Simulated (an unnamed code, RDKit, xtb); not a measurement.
# C4H8ClFO: ranking a sample of isomers

Which of a sample of isomers of C4H8ClFO is the most stable in the gas at 298.15 K, and what are its properties? The sample is small against all isomers, and the most stable one of this formula need not be in it.

The funnel: GFN2-xTB relaxations, single points with a density functional, relaxations at B3LYP/def2-SVP, harmonic vibrations (at GFN2-xTB), and a last energy at a higher level. All values are calculated.

**1. Possible bonding patterns**

Isomers were taken from a list of plausible structures; this is a sample, not all of them. That gives 7 candidates.

| label | SMILES | spin |
| --- | --- | --- |
| c175 | C[C@](F)(Cl)CCO | singlet |
| c185 | C[C@](F)(CO)CCl | singlet |
| c251 | C[C@@H](O)C[C@@H](F)Cl | singlet |
| c651 | FCOCCCCl | singlet |
| c663 | C[C@H](CCl)OCF | singlet |
| c733 | CCO[C@H](F)CCl | singlet |
| c828 | CO[C@@H](C)[C@@H](F)Cl | singlet |

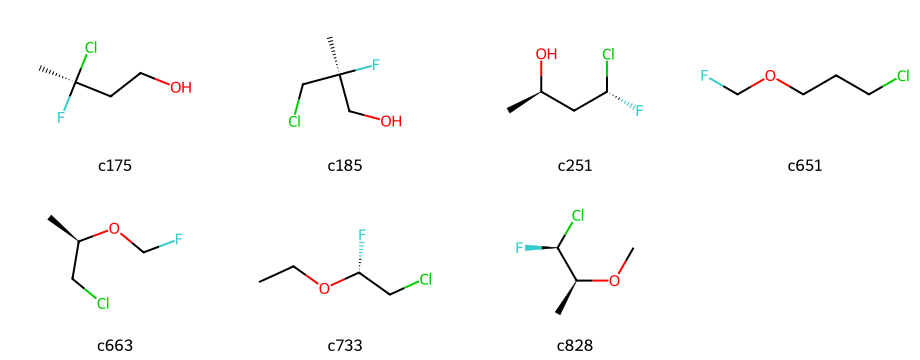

Structural formulas of the candidates.

Candidates are built by distance geometry, with a force field where one applies, in up to four conformers (letters a to d).

**2. Cheap relaxation of all starts**

All 27 starts are relaxed the same way. One of them, c733d (taken from a list of plausible isomers, embedded by distance geometry and MMFF94), in full:

start.xyz

```xyz
15
c733d
C     -0.487487     1.055994    -2.578550
C      0.395037    -0.113890    -2.065820
C     -0.156165    -0.168058     0.248507
C     -0.959391    -0.986366     1.281602
Cl    -2.701898    -0.686164     1.171734
F      1.155758    -0.252954     0.604431
O     -0.266908    -0.803731    -1.065059
H     -1.493786     0.672480    -2.881680
H     -0.008353     1.490426    -3.483192
H     -0.644693     1.781492    -1.866840
H      1.348715     0.309819    -1.765154
H      0.527351    -0.794844    -2.888936
H     -0.486407     0.866468     0.246659
H     -0.604166    -0.653827     2.325403
H     -0.777517    -2.069604     1.207946
```

Started as:

```
$ xtb start.xyz --gfn 2 --opt
```

What it wrote, cut to the lines that bear on the results:

```text
* xtb version 6.7.1
[...]
          :  # basis functions                  42          :
[...]
          :  # electrons                        44          :
[...]
          :  Hamiltonian                  GFN2-xTB          :
[...]
          :  net charge                          0          :
          :  unpaired electrons                  0          :
[...]
   *** convergence criteria satisfied after 13 iterations ***
[...]
   *** GEOMETRY OPTIMIZATION CONVERGED AFTER 11 ITERATIONS ***
[...]
   *** convergence criteria satisfied after 3 iterations ***
[...]
         ::                     SUMMARY                     ::
         :::::::::::::::::::::::::::::::::::::::::::::::::::::
         :: total energy             -25.993827446782 Eh    ::
         :: gradient norm              0.000395787144 Eh/a0 ::
         :: HOMO-LUMO gap              6.821003639431 eV    ::
         ::.................................................::
         :: SCC energy               -26.182998006959 Eh    ::
         :: -> isotropic ES            0.038900947404 Eh    ::
         :: -> anisotropic ES          0.000480402991 Eh    ::
         :: -> anisotropic XC         -0.001096542001 Eh    ::
         :: -> dispersion             -0.008913973592 Eh    ::
         :: repulsion energy           0.189170560177 Eh    ::
         :: add. restraining           0.000000000000 Eh    ::
         :: total charge              -0.000000000000 e     ::
         :::::::::::::::::::::::::::::::::::::::::::::::::::::
[...]
        22        2.0000           -0.4268582             -11.6154 (HOMO)
        23                         -0.1761909              -4.7944 (LUMO)
[...]
     #   Z          covCN         q      C6AA      α(0)
     1   6          3.750    -0.119    22.838     6.816
     2   6          3.696     0.076    19.473     6.312
     3   6          3.599     0.283    16.797     5.930
     4   6          3.716     0.013    20.483     6.466
     5  17          0.930    -0.170   104.468    15.637
     6   9          0.784    -0.271    11.998     4.092
     7   8          1.703    -0.297    18.941     5.876
     8   1          0.925     0.059     2.210     2.325
     9   1          0.925     0.052     2.296     2.370
    10   1          0.925     0.044     2.391     2.418
    11   1          0.924     0.045     2.389     2.417
    12   1          0.924     0.065     2.144     2.290
    13   1          0.923     0.041     2.438     2.442
    14   1          0.925     0.086     1.914     2.163
[...]
     #   Z sym  total        # sym  WBO       # sym  WBO       # sym  WBO
 ---------------------------------------------------------------------------
     1   6      3.994 --     2      1.014     8      0.985    10      0.984
                             9      0.983
     2   6      3.933 --     1      1.014    11      0.973    12      0.971
                             7      0.946
     3   6      3.902 --     7      1.047     4      0.986    13      0.946
                             6      0.889
     4   6      3.945 --     3      0.986    14      0.974    15      0.973
                             5      0.968
     5  17      1.012 --     4      0.968
     6   9      0.992 --     3      0.889
     7   8      2.129 --     3      1.047     2      0.946
     8   1      0.997 --     1      0.985
     9   1      0.997 --     1      0.983
[...]
molecular dipole:
                 x           y           z       tot (Debye)
 q only:        0.087       0.272      -0.414
   full:        0.167       0.359      -0.406       1.443
molecular quadrupole (traceless):
[...]
          | TOTAL ENERGY              -25.993827446782 Eh   |
          | GRADIENT NORM               0.000395787144 Eh/α |
          | HOMO-LUMO GAP               6.821003639431 eV   |
           -------------------------------------------------
[...]
```

**3. Distinct minima at GFN2-xTB**

27 of the 27 relaxations converged. 27 distinct structures remain, the lowest 22 here:

| label | start | SMILES after | spin | energy (kcal/mol) |
| --- | --- | --- | --- | --- |
| c175c | drawn | C[C@](F)(Cl)CCO | singlet | 0.0 |
| c175a | drawn | C[C@](F)(Cl)CCO | singlet | 0.7 |
| c175b | drawn | C[C@](F)(Cl)CCO | singlet | 1.2 |
| c663b | drawn | C[C@H](CCl)OCF | singlet | 1.3 |
| c251b | drawn | C[C@@H](O)C[C@@H](F)Cl | singlet | 1.5 |
| c175d | drawn | C[C@](F)(Cl)CCO | singlet | 1.5 |
| c733d | drawn | CCO[C@H](F)CCl | singlet | 1.6 |
| c733b | drawn | CCO[C@H](F)CCl | singlet | 1.6 |
| c663c | drawn | C[C@H](CCl)OCF | singlet | 2.1 |
| c733a | drawn | CCO[C@H](F)CCl | singlet | 2.4 |
| c663a | drawn | C[C@H](CCl)OCF | singlet | 2.4 |
| c651a | drawn | FCOCCCCl | singlet | 2.6 |
| c651b | drawn | FCOCCCCl | singlet | 2.7 |
| c663d | drawn | C[C@H](CCl)OCF | singlet | 2.8 |
| c651c | drawn | FCOCCCCl | singlet | 3.2 |
| c251a | drawn | C[C@@H](O)C[C@@H](F)Cl | singlet | 3.2 |
| c185a | drawn | C[C@](F)(CO)CCl | singlet | 3.2 |
| c185b | drawn | C[C@](F)(CO)CCl | singlet | 3.6 |
| c185c | drawn | C[C@](F)(CO)CCl | singlet | 4.0 |
| c733c | drawn | CCO[C@H](F)CCl | singlet | 4.1 |
| c251c | drawn | C[C@@H](O)C[C@@H](F)Cl | singlet | 4.2 |
| c185d | drawn | C[C@](F)(CO)CCl | singlet | 4.4 |

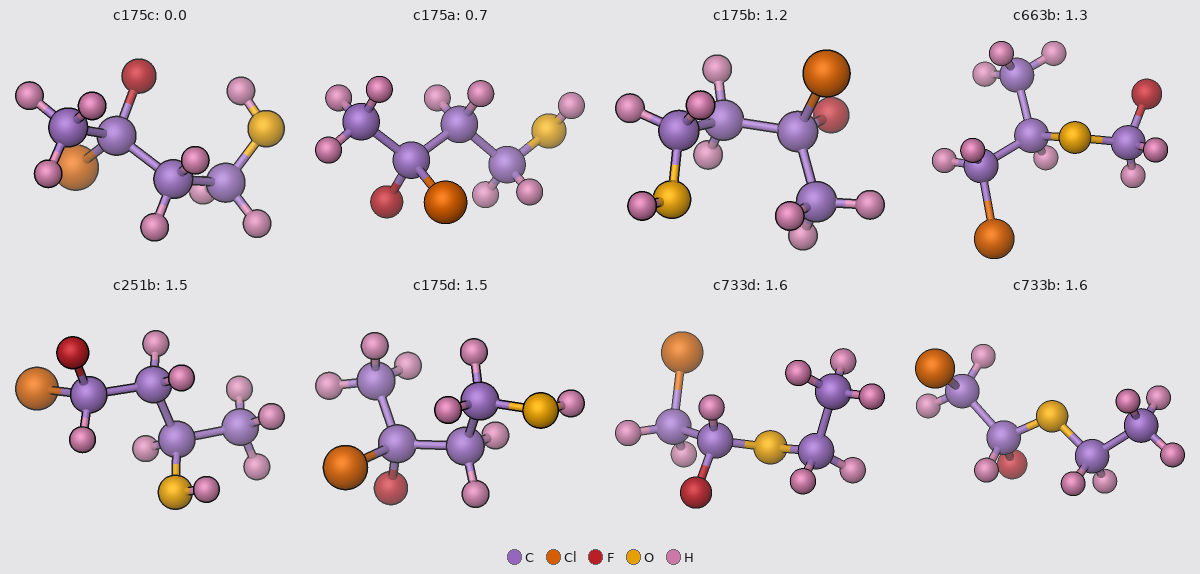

The 8 lowest minima that did not fall apart, with their GFN2-xTB energies in kcal/mol.

**4. Screening with a density functional**

A choice of the minima (the low ones first, few conformers of a pattern, up to a cap) and the lowest that fell apart get a single point at r2SCAN-D4/def2-SVP on the tight-binding geometry, and one at HF/STO-3G for comparison. The lowest singlets are also tried as triplets at the same geometry (label ending in t). Within 30 kcal/mol but not screened, among others: c175b, c175d, c733a, c663a, c663d, c651c, c185c, c733c, c251c, c185d and 3 more. The first, c175c:

input.yaml

```yaml
crystal:
  periodic: [false, false, false]
  atoms:
    - symbol: C
      position_ang: [0.275244, -0.415540, -0.553962]
    - symbol: C
      position_ang: [1.137300, 0.708853, -0.013621]
    - symbol: C
      position_ang: [2.328895, 0.226850, 0.808061]
    - symbol: C
      position_ang: [3.129497, 1.361343, 1.468962]
    - symbol: Cl
      position_ang: [1.713034, 1.720986, -1.389526]
    - symbol: F
      position_ang: [0.350954, 1.534146, 0.756143]
    - symbol: O
      position_ang: [2.517377, 1.865817, 2.624666]
    - symbol: H
      position_ang: [-0.558380, -0.004446, -1.118226]
    - symbol: H
      position_ang: [0.864613, -1.056604, -1.202059]
    - symbol: H
      position_ang: [-0.116622, -0.999516, 0.276447]
    - symbol: H
      position_ang: [1.954234, -0.429382, 1.597516]
    - symbol: H
      position_ang: [2.981380, -0.347491, 0.151759]
    - symbol: H
      position_ang: [3.313329, 2.159563, 0.737191]
    - symbol: H
      position_ang: [4.093504, 0.967948, 1.800017]
    - symbol: H
      position_ang: [1.665319, 2.251173, 2.387419]
basis:
  gaussian:
    orbitals: def2-SVP
scf:
  lower_state_search: off
total_charge: 0
hamiltonian:
  xc: {name: r2SCAN}
  dispersion: d4
```

Started as:

```
$ dft run input.yaml --threads 4 --pin off --max-ram 7830MiB --events-out events.jsonl --progress --plain --runs-dir runs
```

What it wrote, cut to the lines that bear on the results:

```text
Warning: RAYON_NUM_THREADS=4 ignored (pool sized by the plan → 4); use --threads N
Functional definition: r2SCAN
  name "r2SCAN"
[...]
1582 factors; their error is unknown
[...]
mean field -21548.94827074 eV, -791.9092425479 hartree, gradient 3.0e-6 eV, S^2 0.000000; 0 other end points of the search recorded, 0 dependent functions left out
reference -21548.94828049 eV, -791.9092429061 hartree; 33, 33 occupied and 109, 109 virtual orbitals, 1582 factors
Total energy: -21549.03848686 eV, -791.9125579292 hartree
Checks for a lower state left out: stability, starts, cluster_reference, orbital_swaps, neighbouring_geometries, increment
```

Wall time 2.6 s (4 threads of Arm Neoverse V1, shared host); peak memory 0.19 GiB.

Relative energies in kcal/mol, each column from its lowest structure that stays in one piece:

| label | SMILES | spin | GFN2-xTB | HF/STO-3G | r2SCAN-D4/def2-SVP |
| --- | --- | --- | --- | --- | --- |
| c175c | C[C@](F)(Cl)CCO | singlet | 0.0 | 1.3 | 0.0 |
| c175a | C[C@](F)(Cl)CCO | singlet | 0.7 | 2.3 | 2.1 |
| c185a | C[C@](F)(CO)CCl | singlet | 3.2 | 5.8 | 2.8 |
| c251b | C[C@@H](O)C[C@@H](F)Cl | singlet | 1.5 | 3.2 | 3.3 |
| c185b | C[C@](F)(CO)CCl | singlet | 3.6 | 6.4 | 3.6 |
| c251a | C[C@@H](O)C[C@@H](F)Cl | singlet | 3.2 | 3.7 | 3.7 |
| c733b | CCO[C@H](F)CCl | singlet | 1.6 | 0.0 | 5.8 |
| c733d | CCO[C@H](F)CCl | singlet | 1.6 | 1.0 | 6.5 |
| c663b | C[C@H](CCl)OCF | singlet | 1.3 | 1.5 | 7.6 |
| c663c | C[C@H](CCl)OCF | singlet | 2.1 | 2.5 | 8.0 |
| c651b | FCOCCCCl | singlet | 2.7 | 1.1 | 9.4 |
| c651a | FCOCCCCl | singlet | 2.6 | 0.9 | 10.1 |
| c828a | CO[C@@H](C)[C@@H](F)Cl | singlet | 7.1 | 4.0 | 13.5 |
| c828b | CO[C@@H](C)[C@@H](F)Cl | singlet | 7.8 | 4.2 | 14.1 |
| c175ct | C[C@](F)(Cl)CCO | triplet | – | – | 157.6 |
| c185at | C[C@](F)(CO)CCl | triplet | – | – | 161.6 |

**5. Relaxing the best candidates**

6 candidates are relaxed at B3LYP/def2-SVP (chosen among the lowest in one piece, one conformer a pattern). The first, c175c:

input.yaml

```yaml
crystal:
  periodic: [false, false, false]
  atoms:
    - {symbol: C, position_ang: [0.275244, -0.415540, -0.553962]}
    - {symbol: C, position_ang: [1.137300, 0.708853, -0.013621]}
    - {symbol: C, position_ang: [2.328895, 0.226850, 0.808061]}
    - {symbol: C, position_ang: [3.129497, 1.361343, 1.468962]}
    - {symbol: Cl, position_ang: [1.713034, 1.720986, -1.389526]}
    - {symbol: F, position_ang: [0.350954, 1.534146, 0.756143]}
    - {symbol: O, position_ang: [2.517377, 1.865817, 2.624666]}
    - {symbol: H, position_ang: [-0.558380, -0.004446, -1.118226]}
    - {symbol: H, position_ang: [0.864613, -1.056604, -1.202059]}
    - {symbol: H, position_ang: [-0.116622, -0.999516, 0.276447]}
    - {symbol: H, position_ang: [1.954234, -0.429382, 1.597516]}
    - {symbol: H, position_ang: [2.981380, -0.347491, 0.151759]}
    - {symbol: H, position_ang: [3.313329, 2.159563, 0.737191]}
    - {symbol: H, position_ang: [4.093504, 0.967948, 1.800017]}
    - {symbol: H, position_ang: [1.665319, 2.251173, 2.387419]}
basis:
  gaussian: {orbitals: def2-SVP}
relax: {f_tol: 0.006}
scf: {lower_state_search: off}
hamiltonian: {xc: {name: B3LYP}}
```

Started as:

```
$ dft run input.yaml --threads 4 --pin off --max-ram 7830MiB --events-out events.jsonl --progress --plain --runs-dir runs
```

What it wrote, cut to the lines that bear on the results:

```text
Warning: RAYON_NUM_THREADS=4 ignored (pool sized by the plan → 4); use --threads N
[...]
Functional definition: B3LYP
  name "B3LYP"
[...]
1564 factors; integrals over basis functions are off by at most 2.5e-4 eV
[...]
mean field -21554.87988142 eV, -792.1272252198 hartree, gradient 3.1e-6 eV, S^2 0.000000; 0 other end points of the search recorded, 0 dependent functions left out
[...]
reference -21554.88012556 eV, -792.1272341917 hartree; 33, 33 occupied and 109, 109 virtual orbitals, 1564 factors
relax step   1: F+E_penalty+E_count = -21554.87988142 eV  Δ(F+E_penalty+E_count) = +0.000e0 eV  max|allowed force component| = 7.686e-1 eV/Å  Δτ_max = 0.0000 Å  (16 SCF iters, accepted)
[...]
relax step   7: F+E_penalty+E_count = -21554.92492058 eV  Δ(F+E_penalty+E_count) = -5.449e-5 eV  max|allowed force component| = 7.583e-3 eV/Å  Δτ_max = 0.0072 Å  (13 SCF iters, accepted)
[...]
Atom 6 at     2.468086     1.911806     2.602806 Å, force     0.003567    -0.002968     0.000080 eV/Å
Atom 7 at    -0.587584     0.007160    -1.090603 Å, force     0.001056     0.001187    -0.000290 eV/Å
Atom 8 at     0.842124    -1.060706    -1.219265 Å, force    -0.000442     0.001171     0.000511 eV/Å
Atom 9 at    -0.107412    -1.015484     0.299366 Å, force    -0.000212    -0.001512     0.001059 eV/Å
Atom 10 at     1.986560    -0.455700     1.566688 Å, force    -0.001105    -0.000815     0.001220 eV/Å
Atom 11 at     3.010315    -0.316559     0.118299 Å, force     0.000313    -0.000726    -0.000606 eV/Å
Atom 12 at     3.421613     2.128944     0.749626 Å, force     0.000460    -0.000689     0.000953 eV/Å
Atom 13 at     4.077630     0.928947     1.881226 Å, force     0.000125     0.000187     0.000082 eV/Å
Atom 14 at     1.619848     2.251979     2.288412 Å, force    -0.003157     0.002216    -0.000408 eV/Å
Dipole moment:    -0.080184    -0.468688    -0.245571 e Å
Checks for a lower state left out: stability, starts, cluster_reference, orbital_swaps, neighbouring_geometries, increment
```

Run time: 22 s. Hardware: 4 threads of Arm Neoverse V1, shared host; peak memory 0.38 GiB.

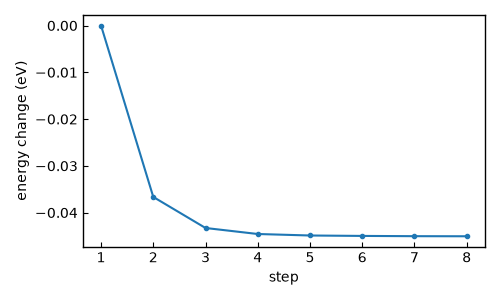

Energy along the run, all evaluated steps.

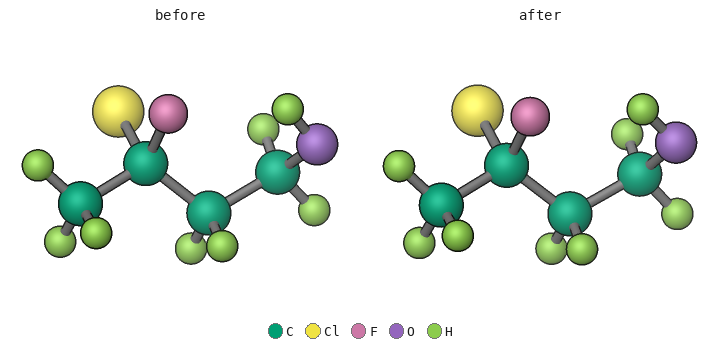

Before and after, at one scale.

After the run. Bond lengths: C1–C2 1.515 Å, C2–C3 1.526 Å, C3–C4 1.533 Å, C2–Cl5 1.828 Å, C2–F6 1.387 Å, C4–O7 1.408 Å, C1–H8 1.099 Å, C1–H9 1.099 Å, C1–H10 1.101 Å, C3–H11 1.104 Å, C3–H12 1.101 Å, C4–H13 1.108 Å, C4–H14 1.102 Å, O7–H15 0.966 Å. Some angles: C1–C2–C3 114.9°, C1–C2–Cl5 108.8°, C1–C2–F6 108.0°, C3–C2–Cl5 109.9°, C3–C2–F6 108.8°, Cl5–C2–F6 106.1°, C2–C3–C4 115.6°, C3–C4–O7 113.4°, C2–C1–H8 109.9°, C2–C1–H9 110.6°.

**6. Ranking at B3LYP/def2-SVP**

| label | spin | r2SCAN-D4/def2-SVP (kcal/mol) | B3LYP/def2-SVP, relaxed (kcal/mol) | time |
| --- | --- | --- | --- | --- |
| c175c | singlet | 0.0 | 0.0 | 22 s |
| c251b | singlet | 3.3 | 2.2 | 20 s |
| c185a | singlet | 2.8 | 2.5 | 22 s |
| c733b | singlet | 5.8 | 2.7 | 24 s |
| c663b | singlet | 7.6 | 5.1 | 45 s |
| c651b | singlet | 9.4 | 6.2 | 25 s |

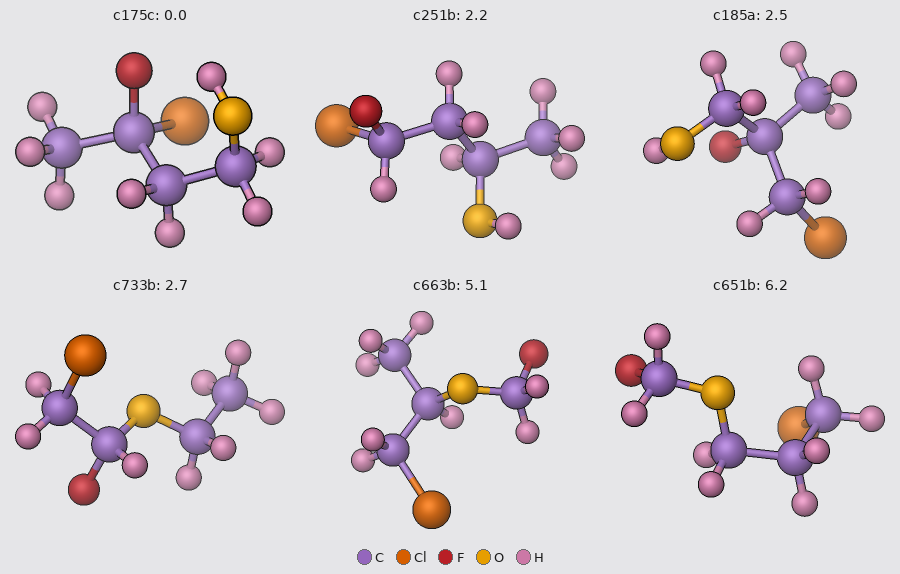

The relaxed structures, with energies at B3LYP/def2-SVP in kcal/mol.

**7. Harmonic analysis of the finalists**

The lowest few in one piece go on as finalists (c651b drops out). In this search the thermal terms come from GFN2-xTB at its own nearest minimum. The first, c175c:

start.xyz

```xyz
15
c175c
C      0.267141    -0.413337    -0.543100
C      1.137279     0.704976    -0.007348
C      2.350687     0.246733     0.797046
C      3.139756     1.360035     1.495770
Cl     1.676045     1.751911    -1.405876
F      0.347591     1.512995     0.797742
O      2.468086     1.911806     2.602806
H     -0.587584     0.007160    -1.090603
H      0.842124    -1.060706    -1.219265
H     -0.107412    -1.015484     0.299366
H      1.986560    -0.455700     1.566688
H      3.010315    -0.316559     0.118299
H      3.421613     2.128944     0.749626
H      4.077630     0.928947     1.881226
H      1.619848     2.251979     2.288412
```

Started as:

```
$ xtb start.xyz --gfn 2 --ohess tight
```

What it wrote, cut to the lines that bear on the results:

```text
* xtb version 6.7.1
[...]
          :  # basis functions                  42          :
[...]
          :  # electrons                        44          :
[...]
          :  Hamiltonian                  GFN2-xTB          :
[...]
          :  net charge                          0          :
          :  unpaired electrons                  0          :
[...]
   *** convergence criteria satisfied after 12 iterations ***
[...]
   *** GEOMETRY OPTIMIZATION CONVERGED AFTER 10 ITERATIONS ***
[...]
   *** convergence criteria satisfied after 3 iterations ***
[...]
         ::                     SUMMARY                     ::
         :::::::::::::::::::::::::::::::::::::::::::::::::::::
         :: total energy             -25.996360884354 Eh    ::
         :: gradient norm              0.000245669985 Eh/a0 ::
         :: HOMO-LUMO gap              6.431710199720 eV    ::
         ::.................................................::
         :: SCC energy               -26.190017604956 Eh    ::
         :: -> isotropic ES            0.044080960613 Eh    ::
         :: -> anisotropic ES          0.000386241879 Eh    ::
         :: -> anisotropic XC         -0.000175250872 Eh    ::
         :: -> dispersion             -0.009601314212 Eh    ::
         :: repulsion energy           0.193656720602 Eh    ::
         :: add. restraining           0.000000000000 Eh    ::
         :: total charge              -0.000000000000 e     ::
         :::::::::::::::::::::::::::::::::::::::::::::::::::::
[...]
        22        2.0000           -0.4172449             -11.3538 (HOMO)
        23                         -0.1808825              -4.9221 (LUMO)
[...]
molecular dipole:
                 x           y           z       tot (Debye)
 q only:       -0.054      -1.079      -0.203
   full:       -0.149      -0.995      -0.536       2.898
molecular quadrupole (traceless):
[...]
          | TOTAL ENERGY              -25.996360884408 Eh   |
          | TOTAL ENTHALPY            -25.870575556231 Eh   |
          | TOTAL FREE ENERGY         -25.913009240913 Eh   |
          | GRADIENT NORM               0.000244444725 Eh/α |
[...]
```

**8. Thermal terms of the finalists**

As xtb prints them, at 298.15 K, with its own treatment of low modes:

| label | SMILES | spin | lowest mode (cm⁻¹) | zero-point (kcal/mol) | G − E (kcal/mol) |
| --- | --- | --- | --- | --- | --- |
| c175c | C[C@](F)(Cl)CCO | singlet | 54 | 73.1 | 52.3 |
| c251b | C[C@@H](O)C[C@@H](F)Cl | singlet | 57 | 73.2 | 52.1 |
| c185a | C[C@](F)(CO)CCl | singlet | 64 | 72.9 | 51.8 |
| c733b | CCO[C@H](F)CCl | singlet | 45 | 72.9 | 51.3 |
| c663b | C[C@H](CCl)OCF | singlet | 36 | 73.1 | 51.8 |

(Continued in part 2 of 2.)
